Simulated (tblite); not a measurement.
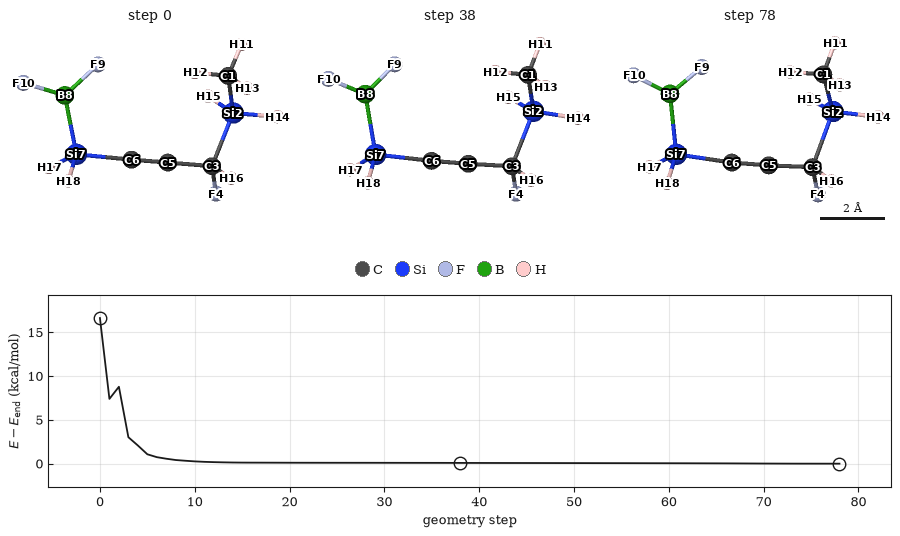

Frames of a relaxation of C$_{4}$H$_{8}$BF$_{3}$Si$_{2}$, marked on the history of the run. The picture is a ball-and-stick view, seen at a tilt.

These are results of tblite, GFN2-xTB geometry optimisation, gas phase, not measurements. 

**What happens along the run?**

The energy falls by 16.6 kcal/mol in 78 geometry steps. The atom that moves furthest after the best rigid fit is F10 (0.41 Å). By element the largest moves are F 0.41 Å, H 0.26 Å, B 0.18 Å, C 0.16 Å, Si 0.06 Å. Near-neighbour distances that change, for instance: B8–F9 1.441 → 1.324 Å, B8–F10 1.433 → 1.321 Å, Si2–C3 1.866 → 1.942 Å, Si7–B8 1.948 → 1.988 Å. Among the angles between lasting bonds that change: F9–B8–F10 120.2° → 111.5°, Si7–B8–F10 120.1° → 124.6°, C3–Si2–H14 110.0° → 105.8°. From step 0 to 38: F10 moves most (0.21 Å), energy −16.5 kcal/mol. From step 38 to 78: F9 moves most (0.31 Å), energy −0.09 kcal/mol.

Cost: the GFN2-xTB geometry optimisation behind this (18 atoms in its input) took 0.75 s of wall time on one thread of Arm Neoverse V1, with a peak memory of 0.18 GiB. The host was shared with other jobs, which can slow a run.
